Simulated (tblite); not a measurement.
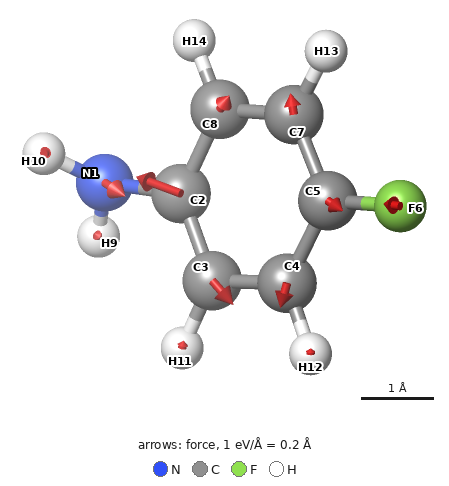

Starting geometry of C₆H₆FN (charge +1, multiplicity 2) with the computed forces as red arrows. The picture is a ball-and-stick view, seen from a free direction.

These are results of GFN2-xTB geometry optimisation, gas phase in tblite 0.8.0, not measurements. 

Is this structure relaxed? If not, where do the atoms go?

Answer. It isn't relaxed: the largest force vector, on C2, is 4.19 eV/Å. The final displacements have little in common with the starting forces (cosine between the two patterns 0.23). The largest move after the best rigid fit is that of H10, 0.82 Å. By element the largest moves are H 0.82 Å, N 0.15 Å, C 0.09 Å, F 0.08 Å. Among the contacts that change: N1–C2 1.431 → 1.326 Å, C2–C3 1.367 → 1.429 Å, C2–C8 1.389 → 1.429 Å, C5–F6 1.351 → 1.311 Å. Bond angles that change, for instance: C2–N1–H9 115.0° → 121.1°, C3–C4–H12 116.4° → 121.8°, N1–C2–C8 115.6° → 120.5°. After 52 geometry steps the energy has fallen by 19.9 kcal/mol.

Time and hardware: the GFN2-xTB geometry optimisation behind this (14 atoms in its input) needed 0.27 s of wall time on one thread of Arm Neoverse V1, with a peak memory of 0.17 GiB. The host was shared with other jobs, which can slow a run.
